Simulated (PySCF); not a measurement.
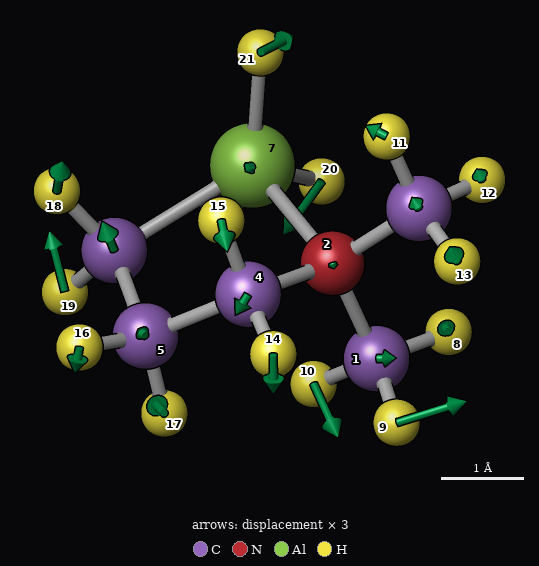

This is a relaxation of C5H14AlN. The starting structure is drawn; green arrows show the displacements, magnified 3 times. The two geometries are superimposed by the best rigid fit.

A ball-and-stick model, seen at a tilt.

The start comes from GFN2-xTB. Its atoms were then displaced at random by about 0.01 Å.

The calculation used PBE0-D3(BJ)/def2-SVP geometry optimisation, gas phase in PySCF. 

Question: Atoms of which element are displaced furthest, and by how much?

Answer: Hydrogen: up to 0.32 Å, against 0.16 Å for carbon.

Question: Describe the change and its energy.

Answer: Over 12 geometry steps the energy falls by 6.51 kcal/mol. The atom that moves furthest after the best rigid fit is an H atom (0.32 Å). By element the largest moves are H 0.32 Å, C 0.16 Å, Al 0.05 Å, N 0.03 Å. Near-neighbour distances that change, for instance: Al–H 1.543 → 1.608 Å, C–N 1.436 → 1.483 Å, Al–N 2.055 → 2.100 Å, C–H 1.062 → 1.105 Å. Among the angles between lasting bonds that change: Al–C–H 123.6° → 115.2°, N–C–H 114.1° → 109.6°, C–Al–H 124.3° → 120.4°. Cost: 7.6 min on 1 thread of Intel(R) Xeon(R) Processor @ 2.50GHz, with other jobs on the host.
